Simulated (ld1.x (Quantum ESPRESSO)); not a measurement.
**Pseudopotential generation for Ba: TM, PBE**

Task: generate the file, and judge it by its errors in other configurations, its logarithmic derivatives, its ghosts and its cutoff.

Method: ld1.x (Quantum ESPRESSO) 7.5, PBE, scalar-relativistic.

### Step 1. The design

Typed settings, in words:

| Quantity | Value |
| --- | --- |
| element | barium (Ba, Z = 56) |
| type | norm-conserving Troullier–Martins (Kleinman–Bylander form) |
| frozen core | [Xe] |
| valence charge | 2 |
| reference configuration | 5d0 6s2 6p0 |
| partial waves | 6s (bound): rc 4.20 bohr; 6p (bound, empty): rc 4.20 bohr; 5d (bound, empty): rc 4.20 bohr; 4f channel at 0.35 Ry: rc 3.60 bohr |
| local potential | the f channel |
| core correction | Bessel-smoothed model core, default radius (core density twice the valence density) |

An earlier all-electron run gives the scale for the radii.

All-electron outer shells of the reference configuration (PBE, scalar-relativistic, ld1.x):

```tsv
shell	level (eV)	outermost node (bohr)	outermost maximum (bohr)
5s	-33.67	0.80	1.47
5p	-18.74	0.86	1.67
6s	-3.23	1.97	4.16
5d	-2.02	1.00	2.49
6p	-1.24	2.36	5.40
```

### Step 2. The generation run

Ba.in

```
 &input
   title='Ba', zed=56., rel=1, dft='PBE', iswitch=3,
   config='[Xe] 4f-2 5d0 6s2 6p0',
   nld=4, rlderiv=4.55, eminld=-2.0, emaxld=5.0, deld=0.02
 /
 &inputp
   pseudotype=2, tm=.true., lloc=3,
   nlcc=.true., new_core_ps=.true.,
   file_pseudopw='Ba.UPF', file_wfcaegen='ae.wfc', file_wfcncgen='nc.wfc', file_beta='beta', file_chi='chi'
 /
4
6S  1  0   2.00   0.00  4.20  4.20  0.0
6P  2  1   0.00   0.00  4.20  4.20  0.0
5D  3  2   0.00   0.00  4.20  4.20  0.0
4F  4  3  -2.00   0.35  3.60  3.60  0.0
 &test
   configts(1)='5d0 6s2 6p0'
 /
```

On the command line:

```console
$ ld1.x < Ba.in > Ba.out
```

What the program wrote to Ba.out (without the banner and most projector matrices):

```text
     Program LD1 v.7.5
     --------------------------- All-electron run ----------------------------

     Ba
     scalar relativistic calculation

     atomic number is 56.00
     dft =PBE   lsd =0 sic =0 latt =0  beta=0.20 tr2=1.0E-14
     Exchange-correlation= PBE
                           (   1   4   3   4   0   0   0)
     mesh =1251 r(mesh) =  99.44933 a.u. xmin = -7.00 dx = 0.01250
     1 Ry =  13.60569312 eV, c = 137.03599908

     n l     nl                  e(Ry)          e(Ha)          e(eV)
     1 0     1S 1( 2.00)     -2738.5853     -1369.2927    -37260.3516
     2 0     2S 1( 2.00)      -432.8599      -216.4299     -5889.3583
     2 1     2P 1( 6.00)      -388.1370      -194.0685     -5280.8732
     3 0     3S 1( 2.00)       -91.3707       -45.6853     -1243.1616
     3 1     3P 1( 6.00)       -77.0351       -38.5175     -1048.1154
     4 0     4S 1( 2.00)       -17.9264        -8.9632      -243.9009
     4 1     4P 1( 6.00)       -13.3031        -6.6515      -180.9974
     3 2     3D 1(10.00)       -56.2210       -28.1105      -764.9254
     5 0     5S 1( 2.00)        -2.4750        -1.2375       -33.6742
     5 1     5P 1( 6.00)        -1.3771        -0.6885       -18.7362
     4 2     4D 1(10.00)        -6.5915        -3.2957       -89.6816
     5 2     5D 1( 0.00)        -0.1483        -0.0742        -2.0184
     6 0     6S 1( 2.00)        -0.2374        -0.1187        -3.2298
     6 1     6P 1( 0.00)        -0.0914        -0.0457        -1.2431

     final scf error:  4.6E-15 reached in  24 iterations

     Etot =  -16271.136493 Ry,   -8135.568246 Ha, -221380.089882 eV

     Ekin =   17177.543448 Ry,    8588.771724 Ha,  233712.384758 eV
     Encl =  -39371.507813 Ry,  -19685.753907 Ha, -535676.653095 eV
     Eh   =    6317.763271 Ry,    3158.881635 Ha,   85957.548284 eV
     Exc  =    -394.935398 Ry,    -197.467699 Ha,   -5373.369828 eV

     normalization and overlap integrals

     s(1S/1S) =  1.000000  <r> =   0.0256  <r2> =    0.0009  r(max) =   0.0164
     s(2S/2S) =  1.000000  <r> =   0.1097  <r2> =    0.0142  r(max) =   0.0930
     s(2P/2P) =  1.000000  <r> =   0.0962  <r2> =    0.0113  r(max) =   0.0742
     s(3S/3S) =  1.000000  <r> =   0.2919  <r2> =    0.0974  r(max) =   0.2657
     s(3P/3P) =  1.000000  <r> =   0.2899  <r2> =    0.0975  r(max) =   0.2591
     s(4S/4S) =  1.000000  <r> =   0.6739  <r2> =    0.5124  r(max) =   0.6217
     s(4P/4P) =  1.000000  <r> =   0.7155  <r2> =    0.5822  r(max) =   0.6535
     s(3D/3D) =  1.000000  <r> =   0.2666  <r2> =    0.0839  r(max) =   0.2148
     s(5S/5S) =  1.000000  <r> =   1.6386  <r2> =    3.0189  r(max) =   1.4728
     s(5P/5P) =  1.000000  <r> =   1.9202  <r2> =    4.1873  r(max) =   1.6689
     s(4D/4D) =  1.000000  <r> =   0.8004  <r2> =    0.7442  r(max) =   0.6957
     s(5D/5D) =  1.000000  <r> =   3.5600  <r2> =   15.5520  r(max) =   2.4897
     s(6S/6S) =  1.000000  <r> =   4.7902  <r2> =   25.9466  r(max) =   4.1564
     s(6P/6P) =  1.000000  <r> =   6.4470  <r2> =   47.4223  r(max) =   5.4040

     ------------------------ End of All-electron run ------------------------

     --------------------- Generating NC pseudopotential ---------------------

      Generating local pot.: lloc=3, matching radius rcloc =   3.6000

      Computing core charge for nlcc:

       r > 3.12 : true rho core
      Core charge pseudized with two Bessel functions
      Integrated core pseudo-charge :   7.62

      Wfc   6S  rcut= 4.156  Using Troullier-Martins method

      Wfc   6P  rcut= 4.156  Using Troullier-Martins method

      Wfc   5D  rcut= 4.156  Using Troullier-Martins method

     ------------------- End of pseudopotential generation -------------------

     [... the all-electron block is printed once more ...]


     Computing logarithmic derivative in   4.56500
     Computing logarithmic derivative in   4.56500
     Computing the partial wave expansion
     R is outside the sphere for l=    0 j= 0.00
     R is outside the sphere for l=    1 j= 0.00
     R is outside the sphere for l=    2 j= 0.00
       no projector for channel:   3

     ---------------------- Testing the pseudopotential ----------------------

     Ba
     scalar relativistic calculation

     atomic number is 56.00   valence charge is  2.00
     dft =PBE   lsd =0 sic =0 latt =0  beta=0.20 tr2=1.0E-14
     mesh =1251 r(mesh) =  99.44933 xmin = -7.00 dx = 0.01250

     n l     nl             e AE (Ry)        e PS (Ry)    De AE-PS (Ry)
     3 2     5D   1( 0.00)       -0.14835       -0.14835        0.00000
     1 0     6S   1( 2.00)       -0.23738       -0.23738        0.00000
     2 1     6P   1( 0.00)       -0.09137       -0.09137       -0.00000

     eps = 4.9E-17  iter =  4

     Etot =  -16271.136493 Ry,   -8135.568246 Ha, -221380.089882 eV
     Etotps =    -7.209834 Ry,      -3.604917 Ha,     -98.094786 eV

     Ekin =       0.247123 Ry,       0.123562 Ha,       3.362281 eV
     Encl =      -0.518537 Ry,      -0.259268 Ha,      -7.055051 eV
     Ehrt =       0.750942 Ry,       0.375471 Ha,      10.217088 eV
     Ecxc =      -6.657039 Ry,      -3.328520 Ha,     -90.573634 eV
     (Ecc =      -6.077166 Ry,      -3.038583 Ha,     -82.684061 eV)
     Epseu=      -1.032323 Ry,      -0.516162 Ha,     -14.045470 eV

     ---------------------- End of pseudopotential test ----------------------
```

It took 1.6 s on 1 thread of Neoverse-V1, shared host. This counts the later configuration tests of the new file too.

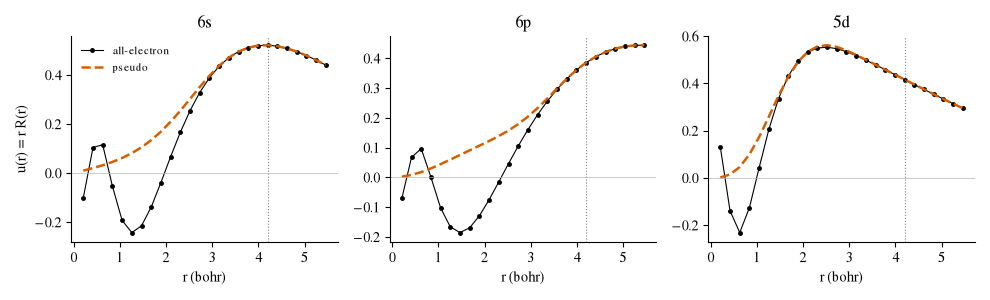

All-electron and pseudo partial waves (6s, 6p, 5d), with the matching radii dotted. The curves join 26 sampled radii, too few to resolve the innermost nodes.

### Step 3. Testing the new file in other configurations

Ba.test.in

```
 &input
   title='Ba', zed=56., rel=1, dft='PBE', iswitch=2,
   config='[Xe] 4f-2 5d0 6s2 6p0'
 /
 &test
   file_pseudo='Ba.UPF', nconf=8,
   configts(1)='5d0 6s2 6p0',
   configts(2)='5d0 6s1 6p0',
   configts(3)='5d0 6s1.5 6p0',
   configts(4)='5d0 6s1 6p1',
   configts(5)='5d0 6s0 6p1',
   configts(6)='5d1 6s0 6p0',
   configts(7)='5d0 6s0 6p2',
   configts(8)='5d0.5 6s1.5 6p0'
 /
```

On the command line:

```console
$ ld1.x < Ba.test.in > Ba.test.out
```

Ba.test.out, the pseudopotential blocks, each with the warnings that came before it:

```text
     ---------------------- Testing the pseudopotential ----------------------

     Ba
     scalar relativistic calculation

     atomic number is 56.00   valence charge is  2.00
     dft =PBE   lsd =0 sic =0 latt =0  beta=0.20 tr2=1.0E-14
     mesh =1251 r(mesh) =  99.44933 xmin = -7.00 dx = 0.01250

     n l     nl             e AE (Ry)        e PS (Ry)    De AE-PS (Ry)
     3 2     5D   1( 0.00)       -0.14835       -0.14835        0.00000
     1 0     6S   1( 2.00)       -0.23738       -0.23738        0.00000
     2 1     6P   1( 0.00)       -0.09137       -0.09137       -0.00000

     eps = 9.2E-17  iter =  4

     Etot =  -16271.136493 Ry,   -8135.568246 Ha, -221380.089881 eV
     Etotps =    -7.209834 Ry,      -3.604917 Ha,     -98.094786 eV

     Ekin =       0.247123 Ry,       0.123562 Ha,       3.362281 eV
     Encl =      -0.518537 Ry,      -0.259268 Ha,      -7.055051 eV
     Ehrt =       0.750942 Ry,       0.375471 Ha,      10.217088 eV
     Ecxc =      -6.657039 Ry,      -3.328520 Ha,     -90.573634 eV
     (Ecc =      -6.077166 Ry,      -3.038583 Ha,     -82.684061 eV)
     Epseu=      -1.032323 Ry,      -0.516162 Ha,     -14.045470 eV

     ---------------------- End of pseudopotential test ----------------------

     Warning: n=2, l=1 expected 0 nodes, found 1
     ---------------------- Testing the pseudopotential ----------------------

     Ba
     [...]
     n l     nl             e AE (Ry)        e PS (Ry)    De AE-PS (Ry)
     3 2     5D   1( 0.00)       -0.51980       -0.52254        0.00274
     1 0     6S   1( 1.00)       -0.55743       -0.55919        0.00176
     2 1     6P   1( 0.00)       -0.36654       -0.36654        0.00000

     eps = 9.0E-15  iter =  4

     Etot =  -16270.742401 Ry,   -8135.371201 Ha, -221374.727994 eV
     Etotps =    -6.815059 Ry,      -3.407529 Ha,     -92.723595 eV
     dEtot_ae =       0.394091 Ry
     dEtot_ps =       0.394775 Ry,   Delta E=      -0.000684 Ry

     [...]
     ---------------------- End of pseudopotential test ----------------------

     ---------------------- Testing the pseudopotential ----------------------

     Ba
     [...]
     n l     nl             e AE (Ry)        e PS (Ry)    De AE-PS (Ry)
     3 2     5D   1( 0.00)       -0.32586       -0.32682        0.00096
     1 0     6S   1( 1.50)       -0.39253       -0.39305        0.00051
     2 1     6P   1( 0.00)       -0.22389       -0.22653        0.00264

     eps = 1.3E-15  iter =  6

     Etot =  -16270.979487 Ry,   -8135.489744 Ha, -221377.953717 eV
     Etotps =    -7.052706 Ry,      -3.526353 Ha,     -95.956953 eV
     dEtot_ae =       0.157005 Ry
     dEtot_ps =       0.157128 Ry,   Delta E=      -0.000123 Ry

     [...]
     ---------------------- End of pseudopotential test ----------------------

     ---------------------- Testing the pseudopotential ----------------------

     Ba
     [...]
     n l     nl             e AE (Ry)        e PS (Ry)    De AE-PS (Ry)
     3 2     5D   1( 0.00)       -0.20816       -0.21048        0.00231
     1 0     6S   1( 1.00)       -0.27994       -0.28054        0.00060
     2 1     6P   1( 1.00)       -0.12773       -0.12742       -0.00031

     eps = 9.4E-15  iter =  9

     Etot =  -16270.987348 Ry,   -8135.493674 Ha, -221378.060664 eV
     Etotps =    -7.060209 Ry,      -3.530105 Ha,     -96.059041 eV
     dEtot_ae =       0.149145 Ry
     dEtot_ps =       0.149625 Ry,   Delta E=      -0.000480 Ry

     [...]
     ---------------------- End of pseudopotential test ----------------------

     BEWARE! Errors in PS-KS equations
     Warning: n=3, l=2 expected 0 nodes, found 2
     ---------------------- Testing the pseudopotential ----------------------

     Ba
     [...]
     n l     nl             e AE (Ry)        e PS (Ry)    De AE-PS (Ry)
     3 2     5D   1( 0.00)       -0.57754       -0.57754        0.00000
     1 0     6S   1( 0.00)       -0.60009       -0.78012        0.18003  !
     2 1     6P   1( 1.00)       -0.40920       -0.40920        0.00000

     eps = 1.9E-29  iter =  3

     Etot =  -16270.551345 Ry,   -8135.275673 Ha, -221372.128542 eV
     Etotps =    -6.486363 Ry,      -3.243182 Ha,     -88.251465 eV
     dEtot_ae =       0.585148 Ry
     dEtot_ps =       0.723471 Ry,   Delta E=      -0.138323 Ry

     [...]
     ---------------------- End of pseudopotential test ----------------------

     ---------------------- Testing the pseudopotential ----------------------

     Ba
     [...]
     n l     nl             e AE (Ry)        e PS (Ry)    De AE-PS (Ry)
     3 2     5D   1( 1.00)       -0.43498       -0.42806       -0.00692  !
     1 0     6S   1( 0.00)       -0.49762       -0.49843        0.00081
     2 1     6P   1( 0.00)       -0.32008       -0.32230        0.00222

     eps = 8.7E-18  iter =  7

     Etot =  -16270.692287 Ry,   -8135.346143 Ha, -221374.046153 eV
     Etotps =    -6.761232 Ry,      -3.380616 Ha,     -91.991252 eV
     dEtot_ae =       0.444206 Ry
     dEtot_ps =       0.448602 Ry,   Delta E=      -0.004396 Ry

     [...]
     ---------------------- End of pseudopotential test ----------------------

     BEWARE! Errors in PS-KS equations
     Warning: n=1, l=0 expected 0 nodes, found 1
     ---------------------- Testing the pseudopotential ----------------------

     Ba
     [...]
     n l     nl             e AE (Ry)        e PS (Ry)    De AE-PS (Ry)
     3 2     5D   1( 0.00)       -0.26249       -0.26249        0.00000
     1 0     6S   1( 0.00)       -0.31598       -0.31598        0.00000
     2 1     6P   1( 2.00)       -0.15757       -0.15757        0.00000

     eps = 1.9E-29  iter =  3

     Etot =  -16270.832147 Ry,   -8135.416073 Ha, -221375.949044 eV
     Etotps =    -6.392297 Ry,      -3.196149 Ha,     -86.971634 eV
     dEtot_ae =       0.304346 Ry
     dEtot_ps =       0.817537 Ry,   Delta E=      -0.513191 Ry

     [...]
     ---------------------- End of pseudopotential test ----------------------

     ---------------------- Testing the pseudopotential ----------------------

     Ba
     [...]
     n l     nl             e AE (Ry)        e PS (Ry)    De AE-PS (Ry)
     3 2     5D   1( 0.50)       -0.12135       -0.11774       -0.00361
     1 0     6S   1( 1.50)       -0.21974       -0.21979        0.00005
     2 1     6P   1( 0.00)       -0.08168       -0.08251        0.00083

     eps = 6.8E-15  iter =  8

     Etot =  -16271.089625 Ry,   -8135.544812 Ha, -221379.452209 eV
     Etotps =    -7.161923 Ry,      -3.580961 Ha,     -97.442920 eV
     dEtot_ae =       0.046868 Ry
     dEtot_ps =       0.047911 Ry,   Delta E=      -0.001043 Ry

     [...]
     ---------------------- End of pseudopotential test ----------------------
```

2 tests gave no usable energy difference (5d0 6s0 6p1; 5d0 6s0 6p2).

The tests as a table, with energies relative to 5d0 6s2 6p0. A star marks tests that logged a warning.

```csv
valence configuration,charge,ΔE all-electron (eV),error AE − PS (meV)
5d0 6s1 6p0 *,+1,5.362,-9.3
5d0 6s1.5 6p0,+0.5,2.136,-1.7
5d0 6s1 6p1,0,2.029,-6.5
5d1 6s0 6p0,+1,6.044,-60
5d0.5 6s1.5 6p0,0,0.638,-14
```

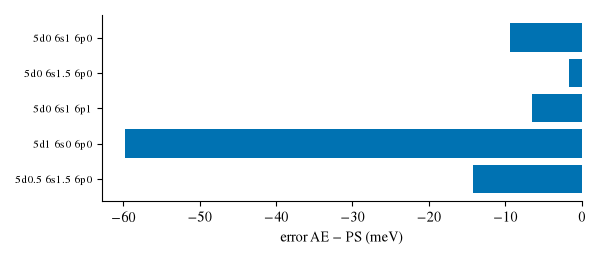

Error of the potential in each test configuration.

### Step 4. Scattering by logarithmic derivatives

Taken from the files of the generation run. The phase is arctan(r·u′/u) with u = r·R, unwrapped, with energies in Ry. A pole is an energy at which the radial function vanishes at the test radius. The pseudo phase is shifted by a multiple of π to meet the all-electron one at the reference energy. Levels narrower than the energy grid can be missing from the poles. The last column is the largest difference on the grid between −1 and +1 Ry.

```tsv
channel	radius (bohr)	reference (Ry)	poles AE	poles PS	window around the reference with phases within 0.05 rad (Ry)	largest difference near zero (rad)
s	4.57	-0.24	0.44, 3.44	0.45, 4.21	below 1.3	0.011
p	4.57	-0.09	-1.36, 1.01, 4.17	0.55, 1.02, 4.09	-1.3 to 0.1	3.103
d	4.57	-0.15	0.05, 2.12	0.07, 3.72	below 0.3	0.951
f	4.57	0.35	0.17, 1.51, 3.88	0.37, 3.19	0.3 to 0.3	3.131
```

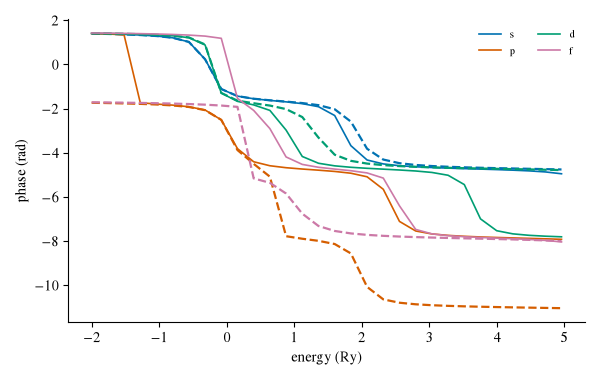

Phases by channel: all-electron solid, pseudo dashed.

### Step 5. Plane-wave convergence, by spherical Bessel functions

A separate test, outside the generator: the pseudo-atom's Hamiltonian at the reference potential is diagonalised in spherical Bessel functions j_l(qr) that vanish at 20 bohr, with q² up to the cutoff.

All-electron valence levels (Ry): 6s -0.2374, 6p -0.0914, 5d -0.1484. The lowest levels of each channel (Ry) by cutoff; the last column sums, over occupied levels, occupation times the distance from the level at 400 Ry. A positive value at high cutoff is not a bound level.

| cutoff (Ry) | s #1 | s #2 | s #3 | p #1 | p #2 | d #1 | d #2 | f #1 | Σ f·Δε (mRy) |
| --- | --- | --- | --- | --- | --- | --- | --- | --- | --- |
| 6 | -16.9292 | -0.2370 | 0.0017 | -2.9383 | -0.0910 | -0.1319 | 0.0408 | 0.0832 | 0.7 |
| 8 | -19.8521 | -0.2373 | 0.0016 | -6.5685 | -0.0911 | -0.1469 | 0.0395 | 0.0832 | 0.1 |
| 10 | -21.0160 | -0.2373 | 0.0016 | -9.6566 | -0.0912 | -0.1481 | 0.0393 | 0.0831 | 0.1 |
| 400 | -23.0637 | -6.7804 | -0.2373 | -17.3167 | -0.0912 | -8.4004 | -0.1483 | 0.0831 | 0.0 |

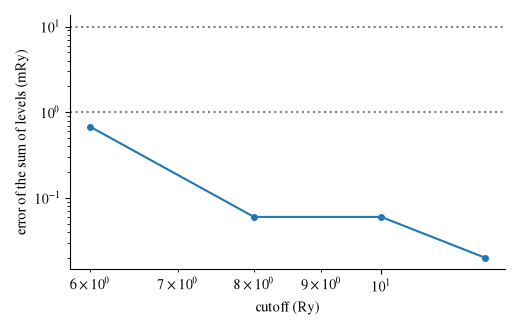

Occupation-weighted error of the valence levels against the cutoff; the dotted lines mark 10 and 1 mRy.

The sum stays within 10 mRy from 6 Ry or less and within 1 mRy from 6 Ry or less. The sum leaves out empty levels, which can need more. Ghost test: ghost states, bound below the all-electron valence or empty levels of the same l: s at -313.8 eV, p at -235.6 eV, d at -114.3 eV, s at -92.3 eV.

### Step 6. Results

| quantity | value |
| --- | --- |
| cutoffs for 10 and 1 mRy, occupied levels | 6 Ry or less and 6 Ry or less |
| bound ghosts | s at -313.80 eV, p at -235.61 eV, d at -114.29 eV, s at -92.25 eV |
| largest test error (AE − PS) | -60 meV, for 5d1 6s0 6p0 (2 tests unsolved) |
| largest phase difference near zero energy, channels read | 3.131 rad |

**Reading.** It has a bound ghost (s, p, d), a state that the atom doesn't have, and that rules the file out. The worst unpolarised test, 5d1 6s0 6p0, is off by 60 meV on 6.0 eV; by total energies transferability rates as fair where solved. Of the tests 2 gave no usable energy difference, which is a warning in itself. By its cutoff, 6 Ry or less for the looser tolerance, it is soft on the atom at that tolerance. That counts occupied waves only; other projectors can need more. Of the channels read, f scatters worst near zero energy, by up to 3.13 rad. A step near π is an extra or missing state, not a misfit of shape. The pseudo curves have a pole with no partner nearby in the atom's: p at 0.55 Ry. At positive energy that is a spurious or a displaced resonance. All of this concerns the isolated atom, not yet a solid.
